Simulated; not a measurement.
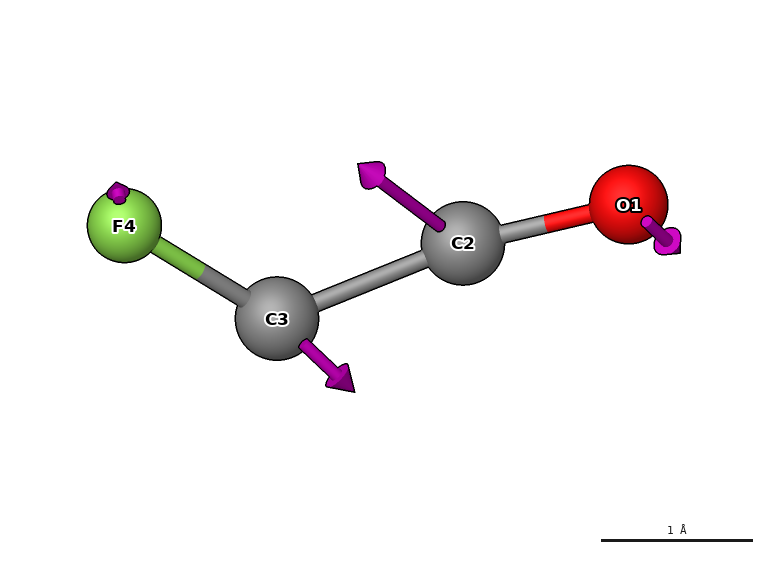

Arrows show the forces on the atoms, 0.4 Å of arrow for 1 eV/Å; forces under a tenth of the largest aren't drawn. State: neutral, doublet. Level of theory: PBE0-D4/def2-TZVPP.

**On which atom is the force largest, and how large is it?**

On C2: 2.38 eV/Å.

List the force components in the frame of the picture (x right, y up, z towards the viewer), in eV/Å.

```
atom     Fx     Fy     Fz
  O1   0.57  −0.54  −0.88
  C2  −1.39   1.05   1.62
  C3   0.88  −0.83  −0.45
  F4  −0.06   0.32  −0.29
```

Cost: the run behind this (4 atoms in its input) took 4.6 s of wall time on 2 threads (processor not recorded). The program was a development build.
